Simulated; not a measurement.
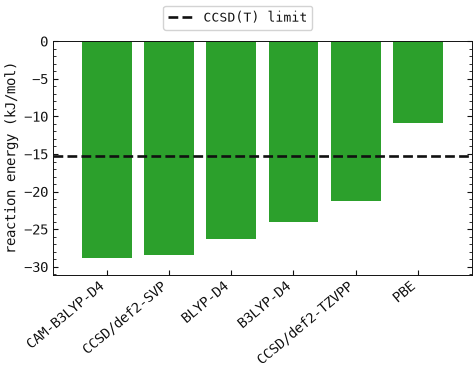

Electronic reaction energy of AlH₂SeF ([F][AlH][SeH]) + CH₄O (CO) → CH₄AlFO (C[O][AlH][F]) + H₂Se ([SeH2]) (SMILES in brackets) at several levels (functionals in def2-TZVPP unless a basis is named), isolated molecules at PBE0-D4 triple-zeta geometries, minima by their frequencies, no zero-point or thermal terms. The line is frozen-core CCSD(T) at the basis limit (MP2 extrapolated from triple and quadruple zeta, plus CCSD(T) less MP2 in a smaller set). No dispersion term is added to PBE. The distance of CCSD/def2-SVP and CCSD/def2-TZVPP to the limit includes basis error. The limit lies 4.8 kJ/mol from CCSD(T)/def2-TZVPP, so the line itself is uncertain by a part of that.

What range do the values span, the line included?

From −28.8 kJ/mol (CAM-B3LYP-D4) to −10.9 kJ/mol (PBE).

What do zero-point energy and temperature add?

Zero-point change −10.2 kJ/mol; at 298.15 K and 1 bar the CCSD(T) limit plus thermal terms gives an enthalpy of reaction of −23.7 and a free energy of −23.5 kJ/mol (harmonic PBE0-D4 modes, ideal gas).

Known limits of this run: no scalar relativity up to krypton; outer-core shells are correlated without core-valence functions, which makes the correlated values less sure; one conformer of each flexible molecule.
